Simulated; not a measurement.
# Photoemission of C(111) with CHF2 on 25 % of the top atoms and H on the rest, part 2 of 2

Wanted: the XPS lines and the band structure of C(111) with CHF2 on 25 % of the top atoms and H on the rest.

DFT, PBE, plane-wave PAW, default files, scalar-relativistic (the session's first sound run).

So far: The starting structure; Bands by layer.

### Step 2. Bands by layer (continued)

Simulated valence spectra by photon energy, shown to 13 eV, since a deeper line would dwarf them at some energies; the 100 % can be that line's tail at the edge; this run's widths, added to any smearing of the DOS itself: Gaussian 0.3 eV, Lorentzian 0.2 eV. Intensity against binding energy, zero at the valence-band maximum; values in % of the maximum within 13 eV:

```tsv
binding energy (eV)	21.2 eV	60 eV	600 eV	1486.7 eV	5414.7 eV
0	4.87	1.36	0.961	0.758	0.571
2	41.3	12.0	8.19	6.62	5.14
4	88.7	43.6	33.8	26.4	19.6
6	96.8	78.7	66.2	51.2	37.8
8	56.5	26.5	34.3	39.1	40.9
10	35.4	18.7	42.7	58.0	66.8
12	-	11.3	31.9	44.5	51.9
```

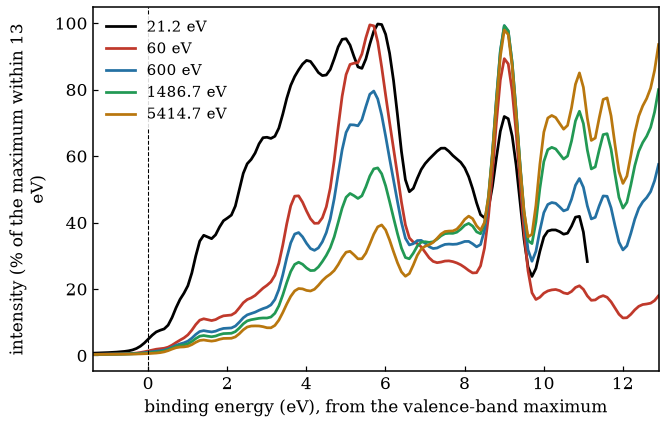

Intensity against binding energy.

Maxima picked by a test of local sharpness, so broad peaks and shoulders can be missing; peaks within 0.45 eV of a curve's cut are left out. Valence peaks, by row, the first 40 of 64 rows:

```tsv
photon energy (eV)	binding energy (eV)	height (% of the maximum within 13 eV)	main shell	its share (%)
21.2	10.28	37.81	C 2p	77.22
21.2	9.029	72.37	C 2p	61.32
21.2	7.479	62.51	C 2p	82.27
21.2	5.829	100	C 2p	71.15
21.2	4.979	95.52	C 2p	71.99
21.2	4.029	88.89	C 2p	82.11
21.2	2.979	65.75	C 2p	90.71
21.2	1.429	36.23	C 2p	88.18
60	27.13	34.87	F 2s	72.19
60	25.53	33.18	F 2s	87.18
60	16.93	8.198	C 2s	64.23
60	15.78	11.3	C 2s	61.85
60	14.63	14.62	C 2s	59.28
60	13.13	20.16	F 2p	37.62
60	11.53	18	C 2p	37.45
60	10.88	21.02	C 2p	41.22
60	10.28	19.86	F 2p	37.64
60	9.029	89.89	F 2p	76.35
60	7.579	28.49	F 2p	44.81
60	5.629	100	F 2p	82.62
60	3.779	48.3	F 2p	61.07
60	1.379	11.05	C 2p	67.41
600	27.13	317.6	F 2s	94.63
600	25.53	346.8	F 2s	99.58
600	18.38	37.7	C 2s	95.26
600	16.93	42.98	C 2s	94.05
600	15.73	58.04	C 2s	93.02
600	14.63	70.92	C 2s	91.05
600	13.18	66.6	C 2s	66.71
600	11.53	48.41	C 2s	75.45
600	10.88	53.27	C 2s	75.79
600	10.23	46.04	C 2s	72.43
600	9.029	100	F 2p	48.92
600	5.679	79.74	F 2p	73.2
600	5.129	69.63	F 2p	71.76
600	3.779	37.12	F 2p	56.64
1487	27.13	492.4	F 2s	96.02
1487	25.53	544.2	F 2s	99.83
1487	18.38	56.9	C 2s	96.74
1487	17.78	45.42	C 2s	95.99
```

The planar mean, electrostatic potential oscillates, so the rows of the table below give means over windows of 2 Å about each position, cut where the curve ends. Its maxima inside the range that stand out by 2 % of the span (Å: eV): 7.4: -0.0801, 9.4: -0.988, 11.4: -1.11, 13.6: -0.771. Its minima: 7.1: -1.20, 8.4: -19.9, 10.4: -20.1, 12.4: -20.3, 14.7: -4.62.

From the valence-band maximum. Table of planar mean, electrostatic potential by z; means over each step:

```tsv
z (Å)	planar mean, electrostatic potential (eV)
0	4.17
2	3.73
4	3.72
6	2.73
8	-10.1
10	-10.8
12	-10.8
14	-3.08
16	3.06
18	4.98
20	4.97
```

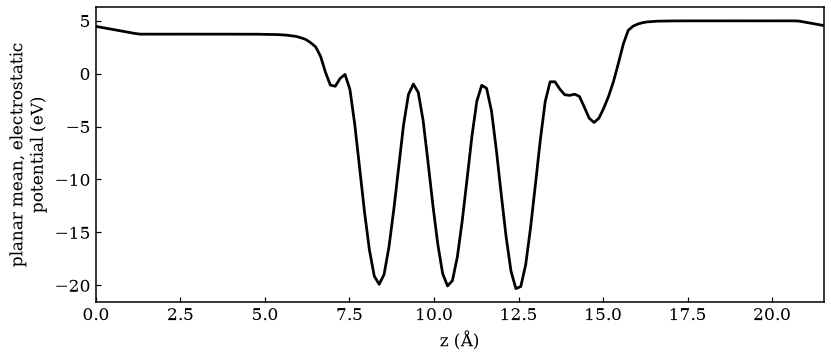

Planar mean, electrostatic potential against z.

The intensity has structure finer than the step of the table below, so its rows give means over 2.5 eV, whole bins alone (the curve runs from -28.5 to 1.40 eV). Peaks (eV: height): F K -9.00: 77.4, -5.60: 99.8; F K, E along x -9.10: 99.1, -5.00: 91.7; F K, E along y -9.00: 63.0, -5.60: 148; F K, E along z -9.00: 74.2, -5.70: 112; C K -10.90: 45.3, -7.40: 68.6, -5.90: 98.6, -4.10: 100.0.

Shapes are the site's partial DOS without matrix elements, which overweights lines from ligand s bands. Intensity against emission energy less the core level's binding energy, zero at the valence-band maximum; means over each step; 7 of 8 lines; values in % of the unpolarised maximum:

```tsv
emission energy less the core level's binding energy (eV)	F K	F K, E along x	F K, E along y	F K, E along z	C K	C K, E along x	C K, E along y
-25.0	0.295	0.303	0.230	0.351	1.07	3.09	0.0617
-22.5	0.0591	0.0666	0.0538	0.0567	0.0870	0.0956	0.0839
-20.0	0.0903	0.0929	0.0772	0.101	2.55	2.60	2.61
-17.5	0.245	0.230	0.172	0.333	10.1	10.6	10.7
-15.0	1.50	2.11	1.05	1.36	16.5	18.3	18.4
-12.5	6.94	11.9	5.22	3.70	21.7	22.6	23.4
-10.0	27.8	39.6	21.2	22.5	37.4	34.3	37.6
-7.5	26.2	23.0	21.0	34.4	58.4	53.9	54.8
-5.0	64.6	46.8	81.4	65.7	92.9	88.9	90.0
-2.5	9.60	4.24	12.4	12.1	66.7	65.9	67.0
0.0	0.772	0.399	0.760	1.16	9.57	11.2	11.3
```

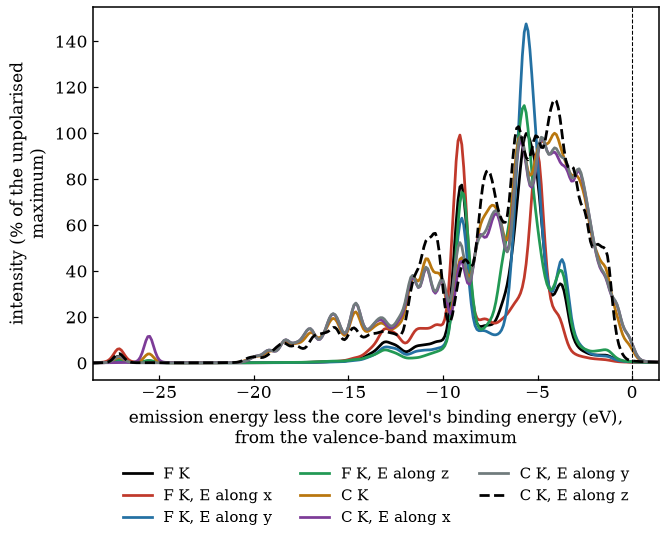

Intensity against emission energy less the core level's binding energy.

Window up to 7.9 eV. Shell moments, by row:

```tsv
element	shell	occupied states an atom	centre of occupied part (eV)	rms width of occupied part (eV)	centre up to the window's top (eV)	rms width up to the window's top (eV)
C	2s	0.9559	-13.27	4.421	-9.832	8.514
C	2p	3.049	-7.045	4.418	-5.028	6.344
F	2s	1.848	-24.27	5.225	-22.69	8.429
F	2p	5.404	-6.961	3.075	-6.146	4.346
H	1s	0.8388	-7.456	4.373	-2.958	7.27
```

The spectra weight each projected shell by its atomic cross section (Dirac–Hartree–Slater) and angular factor, for linear light with the analyser at 10° from the polarisation. Broadening, on top of any smearing of the DOS itself: a Gaussian of 0.3 eV and a Lorentzian of 0.2 eV plus 0 times the binding energy (full widths), Fermi edge at 300 K. Each atom is damped by exp[−depth/(λ cos θ)], θ = 60° from the normal, λ from the universal curve. Curves are cut 10 eV under the photon energy, above any shell that the free atom's threshold puts out of reach, or at the lower edge of the window: 11.2 eV at 21.2 eV, 28.5 eV at 60 eV, 28.5 eV at 600 eV, 28.5 eV at 1486.7 eV and 28.5 eV at 5414.7 eV. Dipole terms alone, which is rough above 3 keV; no background, satellites or final-state effects.

Share of each shell in the spectrum's area (%), by photon energy:

```tsv
shell	21.2 eV	60 eV	600 eV	1486.7 eV	5414.7 eV
C 2s	2.5	12.3	39.9	46.0	46.9
C 2p	78.5	27.8	5.3	2.1	0.5
F 2s	0.0	7.1	38.1	45.4	50.9
F 2p	11.4	51.1	16.5	6.5	1.6
H 1s	7.6	1.8	0.2	0.1	0.1
```

Cross sections used, in Mb an electron:

```tsv
shell	21.2 eV	60 eV	600 eV	1486.7 eV	5414.7 eV
C 2s	0.58	0.38	0.0035	3.1e-4	6.8e-6
C 2p	2.7	0.33	2.7e-4	9.8e-6	5.9e-8
F 2s	-	0.35	0.013	0.0014	4.0e-5
F 2p	2.0	1.1	0.0027	1.3e-4	1.0e-6
H 1s	1.9	0.092	6.2e-5	3.0e-6	3.7e-8
```

Regions along c: top from 12.4 to 19.0 Å, middle from 9.2 to 12.4 Å, bottom from 3.0 to 9.2 Å. The top region's edge passes close to a layer, so the weights are only a guide.

States with weight above 0.08 nearest the zero at K of the zone, within the window kept, -6.5 to 7.5 eV (levels that the program groups as degenerate share a row):

```tsv
E (eV)	weight, total	weight, top	weight, middle	weight, bottom
-5.73	0.30	0.21	0.04	0.05
-5.53	0.40	0.24	0.05	0.10
-5.18	0.28	0.17	0.04	0.06
-5.09	0.49	0.06	0.09	0.35
-4.91	0.73	0.14	0.45	0.15
-4.87	0.89	0.12	0.51	0.26
-4.79	0.26	0.05	0.14	0.06
-4.52	0.74	0.24	0.22	0.28
4.91	0.17	0.15	0.02	0.00
5.45	0.13	0.11	0.02	0.00
```

States with weight above 0.08 nearest the zero at Γ of the zone, within the window kept, -6.5 to 7.5 eV (levels that the program groups as degenerate share a row):

```tsv
E (eV)	weight, total	weight, top	weight, middle	weight, bottom
-3.84	0.61	0.26	0.16	0.18
-1.99	1.00	0.13	0.70	0.16
-1.98	1.00	0.13	0.70	0.17
-1.14	0.93	0.25	0.41	0.27
-1.06	0.99	0.27	0.28	0.45
-1.06	1.00	0.27	0.27	0.45
0.00	1.00	0.14	0.49	0.36
0.00	1.00	0.14	0.49	0.36
2.93	1.00	0.01	0.05	0.85
3.94	0.77	0.65	0.03	0.01
```

The largest force component on a free atom is 0.005 eV/Å, so the atoms are at rest for these settings too.

### Step 3. Core holes

This step: DFT, PBE, plane-wave PAW, own files, scalar-relativistic.

XPS shifts tell sites apart. Each chosen atom gets a core hole in a self-consistent pass of its own.

The input, input.yaml:

```yaml
crystal:
  lattice:
    - [5.044499777, 0.0, 0.0]
    - [2.5222498885, 4.3686649563, 0.0]
    - [0.0, 0.0, 21.6679089229]
  atoms:
    - { symbol: F, position: [0.1599767439, 0.1079060658, 0.6936189566] }
    - { symbol: F, position: [0.7322221964, 0.1074184199, 0.6936328311] }
    - { symbol: H, position: [0.1325232853, 0.7354419283, 0.6785600171] }
    - { symbol: C_h, position: [0.0125050967, -0.0249603427, 0.6639556111] }
    - { symbol: H, position: [0.5021052401, -0.0042841598, 0.6361623886] }
    - { symbol: H, position: [-0.002975867, 0.4990375348, 0.6373383389] }
    - { symbol: H, position: [0.5039439976, 0.4989580391, 0.6373386502] }
    - { symbol: C_h, position: [-0.0007987698, 0.0015869683, 0.5906740704] }
    - { symbol: C, position: [0.5005660121, -0.0011782183, 0.586180643] }
    - { symbol: C, position: [-0.0003748854, 0.5005406041, 0.5868390754] }
    - { symbol: C, position: [0.4998212662, 0.5005185198, 0.5868399552] }
    - { symbol: C, position: [0.8332603908, 0.3334437041, 0.5652245319] }
    - { symbol: C, position: [0.3334412554, 0.3330998988, 0.5642176315] }
    - { symbol: C, position: [0.8335664901, 0.8335371605, 0.5647991911] }
    - { symbol: C, position: [0.3328851344, 0.8335119508, 0.5647991145] }
    - { symbol: C, position: [0.8341969607, 0.33160087, 0.4933660377] }
    - { symbol: C, position: [0.3331896437, 0.3336003792, 0.4928991728] }
    - { symbol: C, position: [0.8347420319, 0.8340927264, 0.4932071565] }
    - { symbol: C, position: [0.3311565052, 0.834085892, 0.4932086653] }
    - { symbol: C_h, position: [0.1665239324, 0.1666352441, 0.4693169242] }
    - { symbol: C, position: [0.6668274021, 0.1666430342, 0.4693172375] }
    - { symbol: C, position: [0.1666237059, 0.6667438397, 0.4691727093] }
    - { symbol: C, position: [0.6666687878, 0.6666497695, 0.4698485458] }
    - { symbol: C, position: [0.166666667, 0.166666667, 0.398047275] }
    - { symbol: C, position: [0.666666667, 0.166666667, 0.398047275] }
    - { symbol: C, position: [0.166666667, 0.666666667, 0.398047275] }
    - { symbol: C, position: [0.666666667, 0.666666667, 0.398047275] }
    - { symbol: C, position: [0.0, 0.0, 0.374286233] }
    - { symbol: C, position: [0.5, 0.0, 0.374286233] }
    - { symbol: C, position: [0.0, 0.5, 0.374286233] }
    - { symbol: C, position: [0.5, 0.5, 0.374286233] }
    - { symbol: H, position: [0.0, 0.0, 0.323058401] }
    - { symbol: H, position: [0.5, 0.0, 0.323058401] }
    - { symbol: H, position: [0.0, 0.5, 0.323058401] }
    - { symbol: H, position: [0.5, 0.5, 0.323058401] }
kpoints:
  mp_grid: { grid: [6, 6, 1] }
scf:
  occupations: { method: fermi_dirac, width: 0.02 }
  n_extra_bands: 25
hamiltonian:
  xc: pbe
  pseudopotentials: { kind: paw, source: dft }
output:
  forces: true
  write_potential: true
  volumetric_format: []
  core_levels:
    shells: { C_h: "1s" }
    counted_from: conduction_bottom
    add_spin: false
efield:
  axis: 3
  dipole_correction: true
```

Launch:

```
> dft run input.yaml --threads 4 --pin off --max-ram 11264MiB --backend cpu --events-out ev --progress --plain --runs-dir out
```

Numbers of over 12 decimals in the logs are rounded to 6 here.

Output:

```text
[...]
Crystal: 35 atoms, lattice volume = 477.512 Å³
Basis set: ecut = 1050 eV, 36937 PW (Γ), exchange–correlation on 108×108×480 points (8 copies of the dense FFT grid, shifted against one another)
Bands: 86, of which v1, the nominal top of the filled ones, is band 61 counted from 1 (60 counted from 0)
Symmetry: 1 space group operations
[...]
k-points: 20 of 36 (time reversal used)
[...]
SCF iter   1: F=—  HF=-8027.212691 eV  |F-HF|=—  |Δ(HF+E_count)|=         —  Δρ=9.28e-2  dr2=3.52e1  ethr=3.10e-3  p=-0.000 e·Å  D=-2.74e-7 V/Å  ΔV_dip=0.00 eV  dr2_dipole=1.08e-2  V_vac-E_F(+/−)=7.14/7.14 eV  ⟨swp⟩=9.2  Hψ=11370  notcnv=0  defer=189
[...]
SCF iter  10: F=-8014.569359 eV  HF=-8014.569359 eV  |F-HF|=7.67e-10  |Δ(HF+E_count)|=   6.87e-8  Δρ=1.67e-6  dr2=1.29e-8  ethr=8.20e-11  p=-0.152 e·Å  D=-5.76e-2 V/Å  ΔV_dip=1.25 eV  dr2_dipole=3.18e-10  V_vac-E_F(+/−)=3.50/2.25 eV  ⟨swp⟩=38.9  Hψ=27052  notcnv=0
SCF 1 converged in 10 iterations: F = -8014.569359 eV  dr2 = 1.29e-8
[...]
── core hole 1/3: 1s of C_h 3 ──
── 1s of C_h 3: 289.819 eV over the cell without the hole, in 21 iterations ──
── core hole 2/3: 1s of C_h 7 ──
── 1s of C_h 7: 287.773 eV over the cell without the hole, in 16 iterations ──
── core hole 3/3: 1s of C_h 19 ──
── 1s of C_h 19: 287.383 eV over the cell without the hole, in 14 iterations ──
SCF converged after 10 iterations
Free energy (F): -8014.569359 eV
[...]
Internal energy: -8014.569359 eV  (E = F + TS)
E sigma→0 (E₀):  -8014.569359 eV
Fermi energy:    2.929693 eV
Dipole field:    D = -0.057578 V/Å  (p = -0.151942 e·Å, saw-weighted, corrected)
Work function:   Φ+ = 3.5014 eV   Φ− = 2.2538 eV
[...]
--- Forces (eV/Å), atoms counted from 1 ---
  atom   1  F       0.02884907     0.01250554     0.01648890
  atom   2  F      -0.02865052     0.01277421     0.01533769
  atom   3  H      -0.00054085     0.00779456    -0.00644471
  atom   4  C_h     0.00043019    -0.02991890    -0.02979739
  atom   5  H       0.00029641    -0.00142253    -0.00426093
  atom   6  H      -0.00039851     0.00087038    -0.00075693
  atom   7  H       0.00106743     0.00097534     0.00044062
  atom   8  C_h    -0.00164776    -0.00335712     0.00116387
  atom   9  C       0.00135276    -0.00241605     0.00750322
  atom  10  C      -0.00178329     0.00379818     0.00259422
  atom  11  C       0.00166766     0.00295913     0.00172664
  atom  12  C       0.00285597    -0.00587729    -0.00071712
  atom  13  C      -0.00211067    -0.00116389    -0.00149543
  atom  14  C       0.00232447    -0.00028090    -0.00203356
  atom  15  C      -0.00241134     0.00264441    -0.00161593
  atom  16  C      -0.00099584     0.00015634    -0.00105017
  atom  17  C       0.00093175    -0.00033902    -0.00498490
  atom  18  C      -0.00016987    -0.00017853     0.00106968
  atom  19  C      -0.00014319    -0.00095226    -0.00034182
  atom  20  C_h    -0.00120298    -0.00012875     0.00086484
  atom  21  C       0.00108706    -0.00099860    -0.00030325
  atom  22  C      -0.00046531     0.00154794     0.00023418
  atom  23  C       0.00063247    -0.00004189     0.00114296
  atom  24  C      -0.03589593    -0.00579521    -0.92410975
  atom  25  C       0.03546670    -0.00533635    -0.92402526
  atom  26  C      -0.00011923     0.02215115    -0.97990002
  atom  27  C      -0.00034201    -0.00942508    -0.72927387
  atom  28  C      -0.00003049     0.00003966     0.73900416
  atom  29  C       0.00003052     0.00148559     0.80605483
  atom  30  C       0.00212386    -0.00101160     0.78776941
  atom  31  C      -0.00212432    -0.00105743     0.78754142
  atom  32  H      -0.00002219     0.00061088     0.10849166
  atom  33  H      -0.00001782    -0.00416637     0.11176075
  atom  34  H      -0.00488515     0.00175918     0.11098523
  atom  35  H       0.00484116     0.00179106     0.11095206
  max |Σ_I F_I| component: 1.53e-5 eV/Å
--- Band table (eV; the first three rows and the last of 20) ---
  k-point 0: bands = [... 57 lower, 0.3983, 0.4006, 1.4559, 1.4570, 4.3891, 5.4010, 6.0245, 6.5418, ... 21 higher]
  k-point 1: bands = [... 57 lower, 0.0892, 0.2302, 0.7462, 1.1984, 4.5519, 5.5702, 6.2067, 6.5845, ... 21 higher]
  k-point 2: bands = [... 57 lower, -0.8784, -0.6504, 0.0457, 0.5445, 5.0304, 6.0151, 6.5634, 6.6961, ... 21 higher]
  k-point 19: bands = [... 57 lower, -0.3997, -0.3397, -0.2417, -0.1998, 5.7650, 5.7840, 6.1280, 6.6960, ... 21 higher]
--- Core levels from the conduction bottom, as differences alone (as output.core_levels.counted_from types it; a hole's nearest image at 5.0 Å) ---
  the holes have no spin, as output.core_levels.add_spin types it
  atom         alike  shell      binding/eV   shift/eV difference/eV images/eV   SCF
  C_h 3            1     1s               –     +0.000       289.819         –    21
  C_h 7            1     1s               –     -2.046       287.773         –    16
  C_h 19           1     1s               –     -2.436       287.383         –    14
  the dataset of C_h with a 1s hole: scattering error 0.002 eV (0.002 eV in the local channel); free atom: scalar-relativistic, large components
```

Wall time 14 min (4 threads of Arm Neoverse V1, shared host); peak memory 4.9 GiB; 54 min of CPU time.

This step gave:

| Item | Value |
| --- | --- |
| free energy | -8014.5694 eV |
| Fermi energy | 2.930 eV |
| gap on the k-mesh | 2.932 eV |
| ionisation potential, upper face | 4.974 eV |
| upper vacuum level less the lowest empty level (Kohn–Sham affinity) | 2.042 eV |
| ionisation potential, lower face | 3.726 eV |

Levels are total-energy differences with one electron taken from the core. The electron stays in the lowest empty state, so these are excitation energies, not binding energies. The hole's nearest image is 5.0 Å away, and the holes carry no spin, so absolute levels are rough.

```tsv
atom	region	shell	level (eV)	shift (eV)	j lines (eV)	doubts
C4	adsorbate	1s	289.82	+2.44	-	-
C8	layer 1	1s	287.77	+0.39	-	-
C20	middle	1s	287.38	+0.00	-	-
```

Shifts count from the last listed atom of each element. With the electron kept in the cell, its attraction to the hole differs by site and enters these shifts.

The C 1s lines of the listed atoms alone (other atoms of the cell aren't counted), as Gaussians 0.8 eV wide, no depth weighting. The intensity by C 1s level; read off at these points:

```tsv
C 1s level (eV)	intensity (%)
286.000	0.0150
286.250	0.230
286.500	2.07
286.750	11.0
287.000	35.7
287.250	72.6
287.500	98.3
287.589	100.0
287.750	91.8
288.000	58.5
288.250	24.3
288.500	6.29
288.750	1.38
289.000	3.32
289.250	14.5
289.500	38.0
289.750	57.8
289.818	59.0
290.000	51.2
290.250	26.4
290.500	7.91
290.750	1.38
291.000	0.140
291.250	0.00829
```

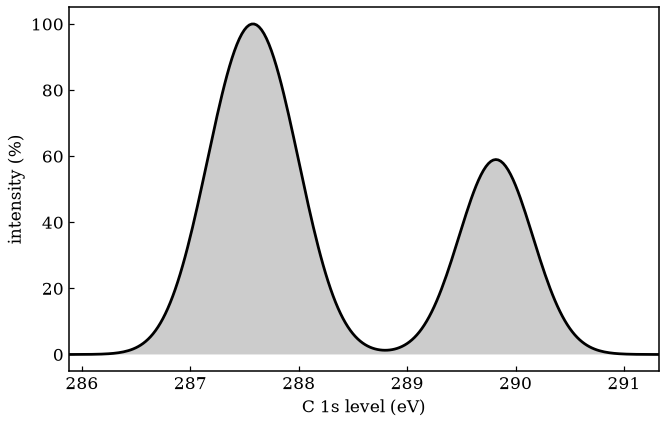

Intensity against C 1s level.

### Step 4. Results

* ionisation potential: 4.98 eV (upper face; lower face 3.72 eV)
* electron affinity (Kohn–Sham): 2.05 eV (slab's lowest empty level against the upper vacuum)
* C core shifts among the listed atoms, from the last listed one: +0.00 to +2.44 eV

What this shows: The valence top of C(111) with CHF2 on 25 % of the top atoms and H on the rest lies 4.98 eV (upper face; lower face 3.72 eV) below the vacuum and the lowest empty level 2.05 eV below the vacuum of the upper face. That empty level sits on the lower face (86 % of its weight), so it is a surface level and no edge of the bulk's conduction band; it lies 0.80 eV below the vacuum of that face. Only the strongest levels a point were stored, too few to count surface states. The upper face's value lies 1.25 eV above that of the hydrogen-covered lower face; the difference is the dipole step of the groups. Core shifts: C +0.00 to +2.44 eV. Among the sites run, the most bound C 1s level is that of C4 (adsorbate), bonded to 2 F, 1 H and 1 C; the least bound, 2.44 eV shallower, that of C20 (middle), bonded to 4 C. That is the order that electronegative neighbours give as a rule, though screening of the hole enters too. These are excitation energies with the electron kept in the cell, so its attraction to the hole, which differs by site, enters the order. At 21.2 eV the valence spectrum has its highest listed peaks within 10.8 eV at 3.0 eV (C 2p), 4.0 eV (C 2p), 5.0 eV (C 2p), 5.8 eV (C 2p) and 9.0 eV (C 2p). At 1486.7 eV the valence spectrum has its highest listed peaks within 28.1 eV at 9.0 eV (mixed, C 2s leading), 13.2 eV (C 2s), 14.6 eV (C 2s), 25.5 eV (F 2s) and 27.1 eV (F 2s). The shell named is the one with most of the intensity, cross sections included, not always the one with most states there. The slab's own atoms span 4.7 Å, so bulk bands appear as a few quantum-well levels, and states of the two faces can mix. The affinity uses the Kohn–Sham gap, which is too small, so the true affinity is lower and the true ionisation potential usually higher.

[Logs are printed without paths, hosts, clocks, repeated set-up lines and the standing remarks that a program may print on its own settings, such as how far it seeks lower states.]

[Hosts, paths, dates, database ids (printed as entryN), source tags and the programs' standing remarks are cut or masked in the printed files.]

[Maps of the electrostatic potential energy from the program leave out the sawtooth potential of an applied field or a dipole correction, so their vacuum need not be flat; work functions include it.]
